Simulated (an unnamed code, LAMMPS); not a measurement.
# Liquid (K,Li)2CO3 at 900 K (96 atoms): cost and accuracy of settings, part 2 of 3

Aim: see how far forces, energy, pressure and gap of liquid (K,Li)2CO3 at 900 K (96 atoms) move when the settings change, and what each change costs. A setting counts as converged where the r.m.s. difference of forces stays under 1 % of the r.m.s. force.

unnamed code; Kohn-Sham DFT, PBE, PAW (set soft_2), plane waves.

The cell: 16 C, 48 O, 12 K and 20 Li. The network of bonds at the start is that of the classical potential that made the cell. Only the Γ point is sampled, in a cell whose shortest periodic width is 11 Å.

So far. Step 3 (Plane-wave single point): The r.m.s. force component of 2.3 eV/Å and the pressure of 7.7 GPa set the scale for the differences below.

### 4. Support functions medium

The cell is solved in localised support functions. Besides, the program derives a nominal cutoff of 464 eV for this run, against the reference's 420.

This step: Kohn-Sham DFT, PBE, PAW (set soft_2), localised support functions (medium) (unnamed code).

The input, input.yaml:

```yaml
crystal:
  lattice:
    - [11.03082, 0.0, 0.0]
    - [0.0, 11.03082, 0.0]
    - [0.0, 0.0, 11.03082]
  atoms:
    [... the 96 atom lines of step 3 ...]
kpoints:
  mp_grid: { grid: [1, 1, 1] }
hamiltonian:
  xc: pbe
scf:
  occupations: { method: fixed }
  eigensolver: { kind: { support_functions: { accuracy: medium } } }
  max_iter: 150
output:
  forces: true
  stress: true
  populations: true
  dos:
    method: { smearing: { sigma: 0.08 } }
    de: 0.1
    projected: { site_lists: { C: [C], K: [K], Li: [Li], O: [O] } }
  eigenvalues: true
```

Command:

```console
> dft run input.yaml --threads 4 --pin off --max-ram 8192MiB --backend cpu --events-out ev --progress --plain --runs-dir out
```

Numbers of over 12 decimals in the logs are rounded to 6 here.

Output:

```text
Warning: scf.eigensolver.kind.support_functions: disabling space-group detection — the functions' gradient is summed over unrotated k-points, so no spatial operation reduces the k-mesh or symmetrises the density; time reversal is kept, so that k and −k are solved as one point where they differ and the mesh holds both, and exact exchange and, on two spinor components, a DFT+U term hold to it where the run has them: [...]
Warning: basis.ecutwfc = 464 eV, auto-derived: no grid that the accuracy of the support functions lays serves the files at the lower one that their records recommend; a deck with other species or settings can derive another value
settings of this run that can trade accuracy for cost: scf.eigensolver.kind.support_functions [...]
[...]
Crystal: 96 atoms, lattice volume = 1342.219 Å³
Basis set: ecut = 464 eV, 30551 PW (Γ), exchange–correlation on 180×180×180 points (8 copies of the dense FFT grid, shifted against one another)
Bands: 312, of which v1, the nominal top of the filled ones, is band 260 counted from 1 (259 counted from 0)
Symmetry: 1 space group operations
k-points: 1
[...]
SCF iter   1: F=—  HF=-53834.688843 eV  |F-HF|=—  |Δ(HF+E_count)|=         —  Δρ=8.14e-2  dr2=9.34e1  ethr=1.00e-1
[...]
SCF iter  14: F=—  HF=-53836.645077 eV  |F-HF|=—  |Δ(HF+E_count)|=   2.37e-3  Δρ=1.19e-5  dr2=2.19e-6  ethr=1.61e-9  κ⁻¹=2.8e-5(r=7)
SCF iter  15: F=-53836.645992 eV  HF=-53836.645992 eV  |F-HF|=2.32e-7  |Δ(HF+E_count)|=   9.15e-4  Δρ=5.95e-6  dr2=7.35e-7  ethr=4.21e-10
SCF 1 converged in 15 iterations: F = -53836.663426 eV  dr2 = 7.35e-7
[...]
output.dos: on the support functions the solved levels are converged up to 5.666 eV from the Fermi level, so that the curves end at 5.121 eV, below the run's highest bands: a larger scf.n_extra_bands or scf.max_iter (beside forces or a stress its default or more) can extend them
SCF converged after 15 iterations
Stability not checked: this state was not tested for a lower state beside it, because the mixer in use, unlike msr1, does not test its closes by its own steps (another_mixer; see scf.mixing.algorithm and scf.lower_state_search)
Free energy (F): -53836.663426 eV
[...]
Internal energy: -53836.663426 eV  (E = F + TS)
E sigma→0 (E₀):  -53836.663426 eV
Fermi energy:    3.226658 eV
[...]
Σ components = -53836.663426   (vs F -53836.663426, Δ=0.00e0)
--- Forces (eV/Å), atoms counted from 1 ---
  atom   1  C     -0.41496027     2.15039037    -3.23183185
  atom   2  O      3.02066061    -6.26265757     0.89505191
  atom   3  O     -2.04568539     1.82827514    -0.39347119
  atom   4  O     -0.50037078     2.22265509     2.35882546
[...]
atom  96  Li     0.11696823    -0.00237815     0.11315904
  max |Σ_I F_I| component: 3.15e-3 eV/Å
--- Stress (GPa, compression-positive) ---
        6.736895      -0.383472       0.904300
       -0.383470      10.547069      -1.107777
        0.904300      -1.107774       5.654395
  P = ⅓ Tr σ = 7.6461 GPa (76.461 kbar)
--- Band table (eV) ---
[...]
--- Löwdin populations: 96 sites ---
  site symbol       q [e]
     0      C      3.3369
     1      O      6.6567
     2      O      6.6741
[...]
95     Li      2.2327
  spilling = 0.009413 (of n_electrons = 520.000000)
[...]
```

It took 4.3 min on 4 threads of Arm Neoverse V1, shared host; peak memory 4.3 GiB.

The program notes that the band table was not solved further than the SCF left it and it switched symmetry off.

Keys that differ from the reference: support_functions.accuracy = "medium" and scf.max_iter = 150.

Forces differ from the reference by 6.1 meV/Å r.m.s., 0.27 % of their size, well within a tolerance of 1 %; the energy by -5.1 meV/atom and the pressure by -0.025 GPa. It took 4.3 min and 15 cycles; the reference's time can't be set against it, since the two runs asked for unlike analyses.

### 5. Functional revPBE

This functional strengthens the gradient correction of exchange, which tends to weaken binding against PBE.

This step: Kohn-Sham DFT, revPBE, PAW (set soft_2), plane waves (unnamed code).

input.yaml, the sections that differ from step 4:

```yaml
hamiltonian:
  xc: revpbe
scf:
  occupations: { method: fixed }
output:
  forces: true
  stress: true
  populations: true
  dos:
    method: { smearing: { sigma: 0.1 } }
    de: 0.1
    projected: { site_lists: { C: [C], K: [K], Li: [Li], O: [O] } }
  eigenvalues: true
# crystal, kpoints: as in step 4
```

Output:

```text
[...]
Crystal: 96 atoms, lattice volume = 1342.219 Å³
Basis set: ecut = 420 eV, 26145 PW (Γ), exchange–correlation on 150×150×150 points (8 copies of the dense FFT grid, shifted against one another)
Bands: 356, of which v1, the nominal top of the filled ones, is band 260 counted from 1 (259 counted from 0)
Symmetry: 1 space group operations
[...]
k-points: 1
[...]
SCF iter   1: F=—  HF=-53961.306129 eV  |F-HF|=—  |Δ(HF+E_count)|=         —  Δρ=4.46e-3  dr2=3.34e-1  ethr=1.77e-3  ⟨swp⟩=5.0  Hψ=1245  notcnv=0  defer=94
[...]
SCF iter   9: F=—  HF=-53961.269648 eV  |F-HF|=—  |Δ(HF+E_count)|=   8.08e-7  Δρ=2.70e-6  dr2=1.04e-7  ethr=2.33e-10  ⟨swp⟩=2.0  Hψ=485  notcnv=0  defer=94
SCF iter  10: F=-53961.269648 eV  HF=-53961.269648 eV  |F-HF|=2.11e-9  |Δ(HF+E_count)|=   1.77e-7  Δρ=1.81e-6  dr2=3.70e-8  ethr=1.92e-11  ⟨swp⟩=15.0  Hψ=2260  notcnv=0
SCF 1 converged in 10 iterations: F = -53961.269648 eV  dr2 = 3.70e-8
[...]
SCF converged after 10 iterations
Free energy (F): -53961.269648 eV
[...]
Internal energy: -53961.269648 eV  (E = F + TS)
E sigma→0 (E₀):  -53961.269648 eV
Fermi energy:    3.385118 eV
[...]
Σ components = -53961.269648   (vs F -53961.269648, Δ=0.00e0)
--- Forces (eV/Å), atoms counted from 1 ---
  atom   1  C     -0.46786221     2.17172940    -3.21883528
  atom   2  O      3.10794851    -6.45566112     0.87033463
  atom   3  O     -2.16785961     1.88586189    -0.48605828
  atom   4  O     -0.48373667     2.34267665     2.51080023
[...]
atom  96  Li     0.12017427    -0.00594954     0.08789407
  max |Σ_I F_I| component: 3.00e-5 eV/Å
--- Stress (GPa, compression-positive) ---
        8.799477      -0.399903       0.891606
       -0.399900      12.763897      -1.143688
        0.891606      -1.143685       7.777036
  P = ⅓ Tr σ = 9.7801 GPa (97.801 kbar)
--- Band table (eV) ---
[...]
--- Löwdin populations: 96 sites ---
  site symbol       q [e]
     0      C      3.3330
     1      O      6.6640
     2      O      6.6814
[...]
95     Li      2.2259
  spilling = 0.009205 (of n_electrons = 520.000000)
```

Run time: 21 s. Hardware: 4 threads; peak memory 1.6 GiB; 81 s of CPU time.

Forces differ from the reference by 84 meV/Å r.m.s., 3.7 % of their size; the pressure by +2.1 GPa and the gap by +0.22 eV.

### 6. Cutoff 600 eV

The basis is enlarged, to see how much basis error the reference still holds. It goes from 420 to 600 eV.

This step: Kohn-Sham DFT, PBE, PAW (set soft_2), plane waves (unnamed code).

input.yaml, the sections that differ from step 5:

```yaml
hamiltonian:
  xc: pbe
output:
  forces: true
  stress: true
  populations: true
  dos:
    method: { smearing: { sigma: 0.15 } }
    de: 0.1
    projected: { site_lists: { C: [C], K: [K], Li: [Li], O: [O] } }
  eigenvalues: true
basis:
  ecutwfc: "600 eV"
# crystal, kpoints, scf: as in step 5
```

Output:

```text
[...]
Crystal: 96 atoms, lattice volume = 1342.219 Å³
Basis set: ecut = 600 eV, 44713 PW (Γ), exchange–correlation on 180×180×180 points (8 copies of the dense FFT grid, shifted against one another)
Bands: 356, of which v1, the nominal top of the filled ones, is band 260 counted from 1 (259 counted from 0)
Symmetry: 1 space group operations
[...]
k-points: 1
[...]
SCF iter   1: F=—  HF=-53836.568701 eV  |F-HF|=—  |Δ(HF+E_count)|=         —  Δρ=2.90e-3  dr2=1.37e-1  ethr=1.77e-3  ⟨swp⟩=5.0  Hψ=1261  notcnv=0  defer=94
[...]
SCF iter   8: F=—  HF=-53836.556459 eV  |F-HF|=—  |Δ(HF+E_count)|=   1.05e-6  Δρ=8.12e-6  dr2=8.09e-7  ethr=6.76e-10  ⟨swp⟩=2.0  Hψ=489  notcnv=0  defer=94
SCF iter   9: F=-53836.556459 eV  HF=-53836.556459 eV  |F-HF|=4.67e-8  |Δ(HF+E_count)|=   3.10e-7  Δρ=2.25e-6  dr2=7.51e-8  ethr=1.92e-11  ⟨swp⟩=15.0  Hψ=2579  notcnv=0
SCF 1 converged in 9 iterations: F = -53836.556459 eV  dr2 = 7.51e-8
[...]
SCF converged after 9 iterations
Free energy (F): -53836.556459 eV
[...]
Internal energy: -53836.556459 eV  (E = F + TS)
E sigma→0 (E₀):  -53836.556459 eV
Fermi energy:    3.226619 eV
[...]
Σ components = -53836.556459   (vs F -53836.556459, Δ=0.00e0)
--- Forces (eV/Å), atoms counted from 1 ---
  atom   1  C     -0.41793946     2.15272790    -3.23183595
  atom   2  O      3.02387576    -6.26911853     0.89453010
  atom   3  O     -2.04767403     1.82974877    -0.39596630
  atom   4  O     -0.49951182     2.22610102     2.36234911
[...]
atom  96  Li     0.11679636    -0.00243791     0.11301481
  max |Σ_I F_I| component: 7.98e-5 eV/Å
--- Stress (GPa, compression-positive) ---
        6.745957      -0.384145       0.905024
       -0.384143      10.561246      -1.109015
        0.905024      -1.109013       5.663523
  P = ⅓ Tr σ = 7.6569 GPa (76.569 kbar)
--- Band table (eV) ---
[...]
--- Löwdin populations: 96 sites ---
  site symbol       q [e]
     0      C      3.3370
     1      O      6.6566
     2      O      6.6740
[...]
95     Li      2.2328
  spilling = 0.009418 (of n_electrons = 520.000000)
```

Wall time 33 s (4 threads); peak memory 2.6 GiB; 2.1 min of CPU time.

Forces differ from the reference by 3.6 meV/Å r.m.s., 0.16 % of their size, well within a tolerance of 1 %; the energy by -4.0 meV/atom. It took 33 s and 9 cycles; the reference's time can't be set against it, since the two runs asked for unlike analyses.

### 7. Functional PBEsol

PBEsol restores the gradient expansion of exchange for slowly varying densities and usually gives shorter bonds in solids than PBE.

This step: Kohn-Sham DFT, PBEsol, PAW (set soft_2), plane waves (unnamed code).

Changes to input.yaml since step 6:

```diff
@@ -10,3 +10,3 @@
 hamiltonian:
-  xc: pbe
+  xc: pbesol
 scf:
@@ -16,3 +16,3 @@
   stress: true
-  populations: true
+  populations: intrinsic
   dos:
@@ -22,3 +22 @@
   eigenvalues: true
-basis:
-  ecutwfc: "600 eV"
```

Output:

```text
[...]
Crystal: 96 atoms, lattice volume = 1342.219 Å³
Basis set: ecut = 420 eV, 26145 PW (Γ), exchange–correlation on 150×150×150 points (8 copies of the dense FFT grid, shifted against one another)
Bands: 356, of which v1, the nominal top of the filled ones, is band 260 counted from 1 (259 counted from 0)
Symmetry: 1 space group operations
[...]
k-points: 1
[...]
SCF iter   1: F=—  HF=-53157.204633 eV  |F-HF|=—  |Δ(HF+E_count)|=         —  Δρ=8.01e-3  dr2=6.63e-1  ethr=1.77e-3  ⟨swp⟩=5.0  Hψ=1245  notcnv=0  defer=94
[...]
SCF iter   9: F=—  HF=-53157.025385 eV  |F-HF|=—  |Δ(HF+E_count)|=   1.74e-6  Δρ=4.47e-6  dr2=2.87e-7  ethr=3.68e-10  ⟨swp⟩=2.0  Hψ=481  notcnv=0  defer=94
SCF iter  10: F=-53157.025385 eV  HF=-53157.025385 eV  |F-HF|=2.84e-8  |Δ(HF+E_count)|=   2.85e-7  Δρ=2.51e-6  dr2=8.12e-8  ethr=1.92e-11  ⟨swp⟩=16.0  Hψ=2287  notcnv=0
SCF 1 converged in 10 iterations: F = -53157.025385 eV  dr2 = 8.12e-8
[...]
SCF converged after 10 iterations
Free energy (F): -53157.025385 eV
[...]
Internal energy: -53157.025385 eV  (E = F + TS)
E sigma→0 (E₀):  -53157.025385 eV
Fermi energy:    3.159914 eV
[...]
Σ components = -53157.025385   (vs F -53157.025385, Δ=0.00e0)
--- Forces (eV/Å), atoms counted from 1 ---
  atom   1  C     -0.37329240     2.16690347    -3.26318507
  atom   2  O      2.89766592    -6.05902610     0.89751185
  atom   3  O     -1.86765205     1.76913078    -0.23007114
  atom   4  O     -0.54411155     2.08035149     2.16028913
[...]
atom  96  Li     0.12875240     0.00489125     0.11859947
  max |Σ_I F_I| component: 1.58e-4 eV/Å
--- Stress (GPa, compression-positive) ---
        4.888970      -0.366594       0.891528
       -0.366592       8.583383      -1.095313
        0.891527      -1.095312       3.814606
  P = ⅓ Tr σ = 5.7623 GPa (57.623 kbar)
--- Band table (eV) ---
[...]
--- intrinsic populations: 96 sites ---
  site symbol       q [e]
     0      C      3.3874
     1      O      6.7466
     2      O      6.7551
[...]
95     Li      2.2409
  spilling = 0.000000 (of n_electrons = 520.000000)
```

Elapsed: 21 s, on 4 threads; peak memory 1.6 GiB; 81 s of CPU time.

Forces differ from the reference by 113 meV/Å r.m.s., 4.9 % of their size; the pressure by -1.9 GPa and the gap by -0.025 eV.

### 8. The ladder side by side

Each row is set against the plane-wave reference (Kohn-Sham DFT, PBE, PAW (set soft_2), plane waves; r.m.s. force component 2.28 eV/Å). Energies are set beside the reference only for runs with its functional, potentials and electron count. The program adds a Pulay correction for the finite basis to its stress, so pressure follows the cutoff otherwise than in a code without one. Times are for 4 threads of Arm Neoverse V1, shared host. The reference's time includes grids, which some other runs skip.

| run | Δ force, r.m.s. (meV/Å) | share of r.m.s. force (%) | Δ energy (meV/atom) | Δ pressure (GPa) | Δ gap (eV) | cycles | time | host memory (GiB) |
| --- | --- | --- | --- | --- | --- | --- | --- | --- |
| reference | - | - | - | - | - | 9 | 23 s | 1.6 |
| support functions medium | 6.13 | 0.269 | -5.14 | -0.0249 | 6.0e-4 | 15 | 4.3 min | 4.3 |
| functional revPBE | 83.8 | 3.67 | - | 2.11 | 0.221 | 10 | 21 s | 1.6 |
| cutoff 600 eV | 3.62 | 0.159 | -4.03 | -0.0141 | 9.0e-4 | 9 | 33 s | 2.6 |
| functional PBEsol | 113 | 4.93 | - | -1.91 | -0.0249 | 10 | 21 s | 1.6 |

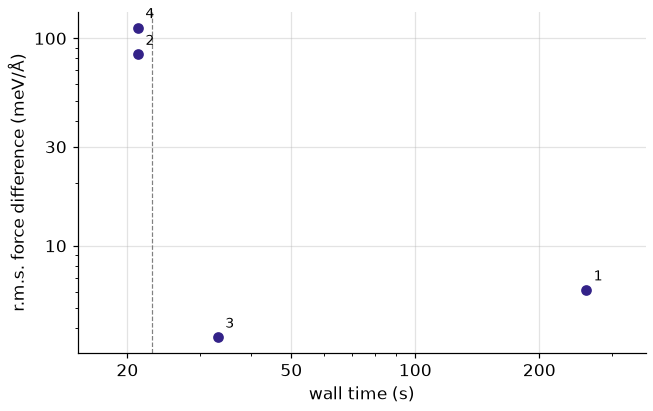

Force difference from the reference against wall time; the dashed line marks the reference's time. Points: 1 support functions medium; 2 functional revPBE; 3 cutoff 600 eV; 4 functional PBEsol.

### 9. What the reference run shows

The comparisons rest on this run, so its electronic structure is set out here.

Length of the force by element:

| element | coordination | atoms | mean length of the force (eV/Å) | spread | least | most |
| --- | --- | --- | --- | --- | --- | --- |
| C | all | 16 | 4.02 | 1.05 | 1.44 | 5.59 |
| K | all | 12 | 0.612 | 0.269 | 0.168 | 1.10 |
| Li | all | 20 | 0.655 | 0.246 | 0.163 | 1.03 |
| O | all | 48 | 4.35 | 2.51 | 0.519 | 10.5 |

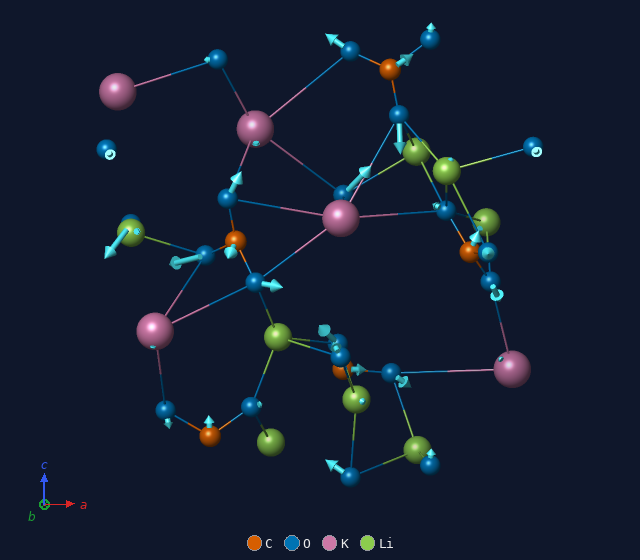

Forces as arrows; the longest in the cell is 10.5 eV/Å. Drawn is a slice 4 Å thick, seen along the normal of the ac plane. Bonds to atoms that aren't drawn are left out.

Löwdin charges by element (they lack the spilled electrons, 0.051 e an atom on average):

| element | coordination | atoms | mean charge (e) | spread | least | most |
| --- | --- | --- | --- | --- | --- | --- |
| C | all | 16 | 0.651 | 0.0207 | 0.623 | 0.698 |
| K | all | 12 | 0.848 | 0.0156 | 0.821 | 0.875 |
| Li | all | 20 | 0.770 | 0.0196 | 0.741 | 0.806 |
| O | all | 48 | -0.648 | 0.042 | -0.722 | -0.553 |

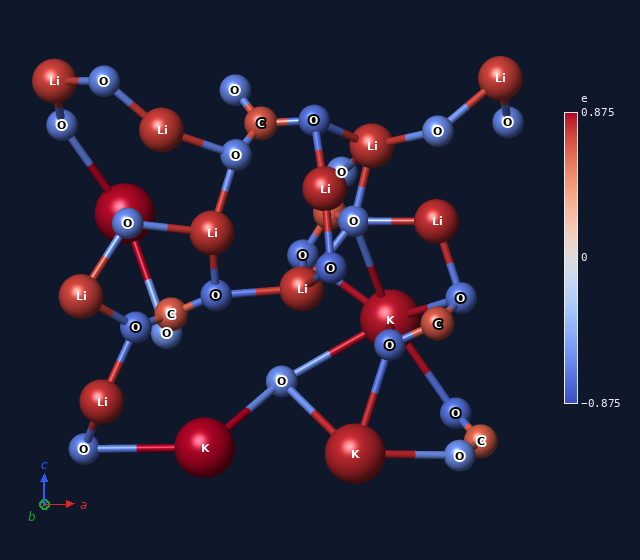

Atoms coloured by Löwdin charge. Drawn is a slice 4 Å thick, seen along the normal of the ac plane.

States in the cell by windows of 1 eV, zero at the Fermi level; the larger projections on atomic orbitals stand beside the total:

| from (eV) | to (eV) | total | O p | C p | O s | K p |
| --- | --- | --- | --- | --- | --- | --- |
| -18 | -15 | 0.0 | 0.0 | 0.0 | 0.0 | 0.0 |
| -15 | -14 | 5.4 | 0.0 | 0.0 | 0.0 | 5.4 |
| -14 | -13 | 43.5 | 0.4 | 0.1 | 0.1 | 42.8 |
| -13 | -12 | 23.1 | 0.3 | 0.0 | 0.0 | 22.7 |
| -12 | -9 | 0.0 | 0.0 | 0.0 | 0.0 | 0.0 |
| -9 | -8 | 18.6 | 10.4 | 0.3 | 5.0 | 0.1 |
| -8 | -7 | 41.8 | 24.9 | 8.0 | 6.1 | 0.2 |
| -7 | -6 | 63.3 | 40.7 | 12.6 | 8.0 | 0.3 |
| -6 | -5 | 4.3 | 2.8 | 0.6 | 0.7 | 0.0 |
| -5 | -4 | 0.0 | 0.0 | 0.0 | 0.0 | 0.0 |
| -4 | -3 | 30.0 | 28.2 | 0.1 | 0.1 | 0.1 |
| -3 | -2 | 78.2 | 75.1 | 0.2 | 0.2 | 0.1 |
| -2 | -1 | 29.7 | 28.9 | 0.1 | 0.1 | 0.0 |
| -1 | 0 | 20.9 | 20.5 | 0.0 | 0.0 | 0.0 |
| 0 | 1 | 1.3 | 1.3 | 0.0 | 0.0 | 0.0 |
| 1 | 2 | 0.0 | 0.0 | 0.0 | 0.0 | 0.0 |
| 2 | 3 | 2.0 | 0.1 | 0.1 | 0.3 | 0.0 |
| 3 | 4 | 9.7 | 1.5 | 1.8 | 0.5 | 0.0 |
| 4 | 5 | 26.3 | 5.5 | 5.8 | 0.7 | 0.0 |

With fixed occupations the program's Fermi level is the highest filled level; weight inside the gap is the broadening of levels at its edges.

Between -26 and -18 eV lie 96 more states.

The stored curve holds about 456 of the 520 electrons; the rest, give or take the few that broadening carries across the Fermi level, lie in deeper levels below its range.

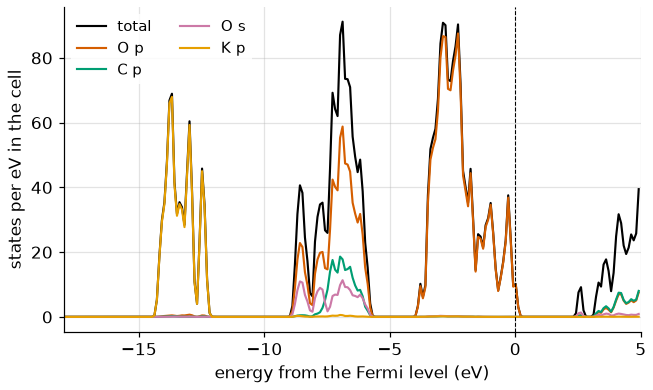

Total and projected density of states, with the broadening of the input.

The levels nearest the highest filled one (over half full), pooled over k-points and spins:

| level less the highest filled one (eV) | occupation |
| --- | --- |
| -0.438 | 2 |
| -0.326 | 2 |
| -0.260 | 2 |
| -0.255 | 2 |
| -0.219 | 2 |
| 0 | 2 |
| 2.58 | 0 |
| 3.30 | 0 |
| 3.50 | 0 |
| 3.61 | 0 |
| 3.72 | 0 |
| 3.94 | 0 |

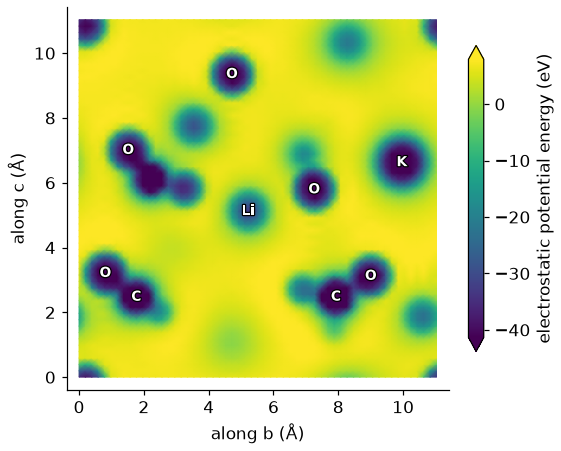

Electrostatic potential energy in the bc plane at fractional x = 0.559, with atoms of O and C and K and Li within 0.2 Å of it. With pseudopotentials it is smooth inside the atoms' cores, unlike the true potential.

(Continued in part 3 of 3.)

[Logs are printed without paths, hosts, clocks, repeated set-up lines and the standing remarks that a program may print on its own settings, such as how far it seeks lower states.]

[Hosts, paths, dates, database ids (printed as entryN), source tags and the programs' standing remarks are cut or masked in the printed files.]
